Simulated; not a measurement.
# Calculations on C₂H₉BS

### Relaxation

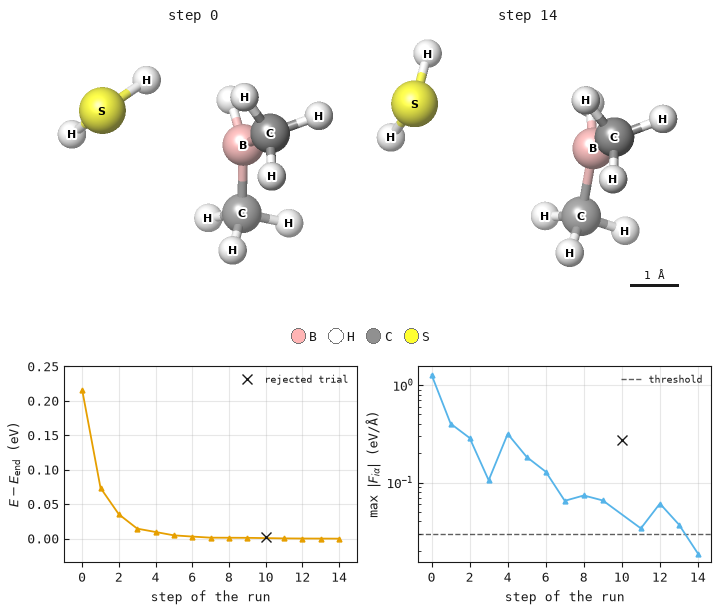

First and last geometry of a relaxation of C₂H₉BS, with the history of the run. Style: ball-and-stick. Shown from a free direction.

The run was meant to prepare an end point of a later path (reaction) calculation, from a guessed geometry; whether the relaxed structure still is that end point isn't judged here.

Computed with an electronic-structure code, RHF/6-31G*.

Input file:
```yaml
crystal:
  periodic: [false, false, false]
  atoms:
    - { symbol: B, position_ang: [-0.00123, -0.155541, -0.056003] }
    - { symbol: H, position_ang: [-0.036173, -0.364567, 1.118823] }
    - { symbol: C, position_ang: [1.394289, -0.164418, -0.798629] }
    - { symbol: H, position_ang: [1.59259, -1.188922, -1.132867] }
    - { symbol: H, position_ang: [1.391196, 0.450309, -1.693803] }
    - { symbol: H, position_ang: [2.230799, 0.126514, -0.168636] }
    - { symbol: C, position_ang: [-1.363587, -0.078482, -0.848161] }
    - { symbol: H, position_ang: [-1.772466, -1.090532, -0.92384] }
    - { symbol: H, position_ang: [-2.123328, 0.510264, -0.343096] }
    - { symbol: H, position_ang: [-1.244736, 0.298563, -1.860694] }
    - { symbol: S, position_ang: [-0.151814, 2.590742, 1.379441] }
    - { symbol: H, position_ang: [1.088365, 2.800324, 1.793646] }
    - { symbol: H, position_ang: [-0.213703, 1.330846, 1.895419] }
basis:
  gaussian: { orbitals: "6-31G*" }
hamiltonian:
  xc: hf
relax:
  f_tol: 0.03
  max_steps: 50
output:
  orbitals: {}
```

Launched with:
```bash
dft run input.yaml --threads 1 --pin off --max-ram 2048MiB --backend cpu --events-out ev --progress --plain --runs-dir out
```

**Did the run converge, and what did it change?**

It converged. After 13 accepted moves (14 points after the start) the energy has fallen by 0.216 eV. Largest force component: 1.3 eV/Å at the start, 0.019 eV/Å at the end. The line search rejected the trial step at point 10 of the run, counted from 0. The atom that moves furthest after the best rigid fit is H13 (1.25 Å). Largest moves by element: H 1.25 Å, S 0.49 Å, B 0.34 Å, C 0.24 Å. Some distances before and after: S11–H13 1.363 → 1.326 Å, B1–H2 1.194 → 1.198 Å. Bond angles that change, for instance: B1–C7–H9 113.4° → 111.0°, C3–B1–C7 121.8° → 124.0°. Cost: 31 s on 1 thread of Arm Neoverse V1 (shared host), peak memory 0.15 GiB.

Limits of the set-up: Hartree-Fock leaves out electron correlation.

### Relaxation

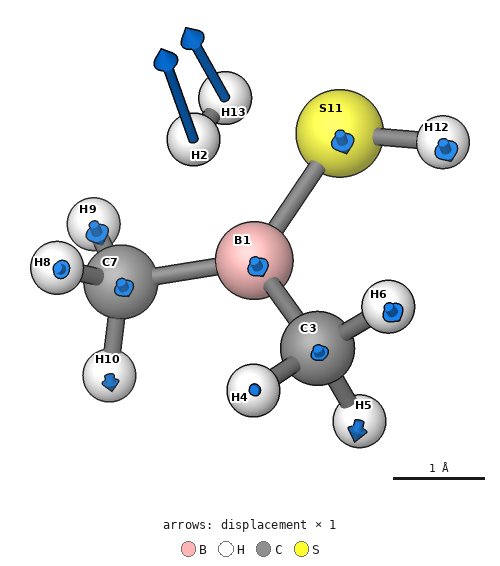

A relaxation of C$_{2}$H$_{9}$BS. The starting structure is drawn; blue arrows show the displacements, at their true length. The two geometries are superimposed by the best rigid fit.

Style: ball-and-stick. Shown at a tilt.

The run was meant to prepare an end point of a later path (reaction) calculation, from a guessed geometry; whether the relaxed structure still is that end point isn't judged here.

The calculation used an electronic-structure code, RHF/6-31G*. (no spin polarisation; force threshold 0.03 eV/Å; at most 50 steps)

Q: Describe the change and its energy.

A: After 15 geometry steps the energy has fallen by 0.338 eV. The largest force component goes from 1.3 to 0.025 eV/Å. The forces were under the threshold at step 8 (counted from 0), but the run went on from there. The largest move after the best rigid fit is that of H2, 1.63 Å. By element the largest moves are H 1.63 Å, S 0.37 Å, B 0.32 Å, C 0.28 Å. Among the contacts that change: B1–S11 1.866 → 1.821 Å, H2–H13 0.702 → 0.730 Å.

Limits of the set-up: the start holds two separate molecules, 2.4 Å apart at their closest, whose relative position is a soft coordinate and is computed without a dispersion correction; Hartree-Fock leaves out electron correlation.

### Path

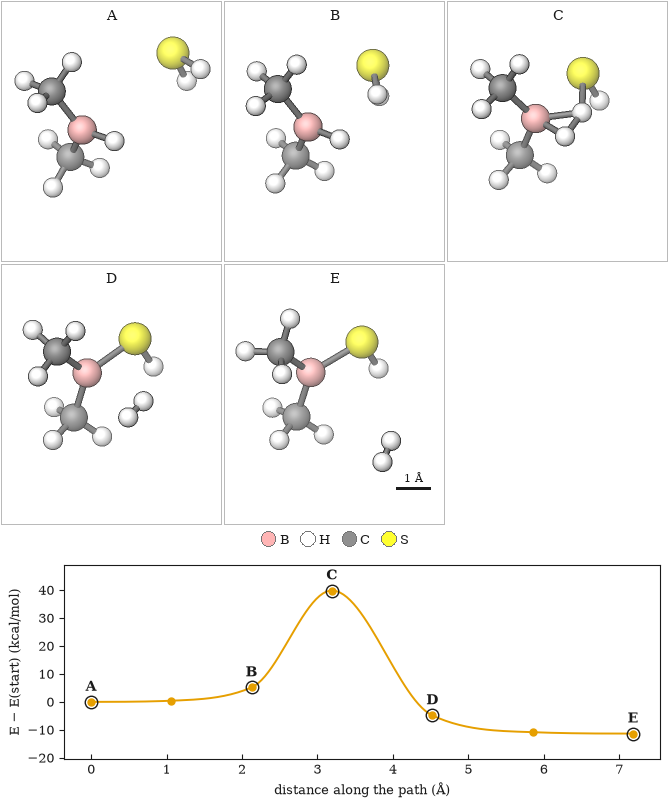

A nudged-elastic-band calculation for C2H9BS, made up at the start of C₂H₇B and H$_{2}$S. Images are numbered from 0 (start) to 6 (end). Frames A to E are images 0, 2, 3, 4, 6. Style: ball-and-stick. Shown from a free direction.

The calculation used an electronic-structure code, RHF/6-31G*. Run with 5 movable images; climbing image; force threshold 0.05 eV/Å; iteration limit 60; starting path through a guess of the saddle point.

### Read off the barrier and say what moves.

Breaking: B–H (1.20 → 4.35 Å), H–S (1.33 → 4.18 Å). Forming: B–S (3.91 → 1.82 Å), H–H (3.60 → 0.73 Å). Forward barrier 39.8 kcal/mol, backward barrier 51.2 kcal/mol, with image 3 at the top; the reaction energy is −11.3 kcal/mol. The band converged in 16 iterations, with a climbing image at the top. At the top, the vibrational analysis gives one imaginary mode (1514i cm⁻¹), as a transition state must have.

Limits of the set-up: the start holds two separate molecules, 3.6 Å apart at their closest, whose relative position is a soft coordinate and is computed without a dispersion correction; Hartree-Fock leaves out electron correlation.
